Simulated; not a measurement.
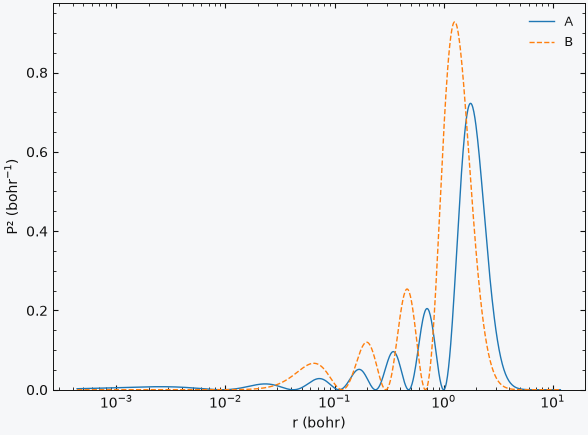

System: the neutral moscovium atom, configuration [Rn] 5f13 6d10 7s2 7p4 (5f5/2: 6, 5f7/2: 7, 7p1/2: 2, 7p3/2: 2). Theory: Dirac Kohn-Sham, BLYP, spin-unpolarised, spherical densities, point nucleus (computed with the in-house radial solver).

The plot shows the radial probability densities P² (large components) of 6d5/2 and 7s.

> Which curve belongs to which orbital?

A is 7s; B is 6d5/2. 6d5/2: outer maximum at 1.26 bohr, ⟨r⟩ = 1.47 bohr, 3 nodes, eigenvalue −22.2 eV; 7s: outer maximum at 1.77 bohr, ⟨r⟩ = 2.00 bohr, 6 nodes, eigenvalue −19.9 eV.

The run behind this took 0.23 s of wall time on one thread (processor not recorded).
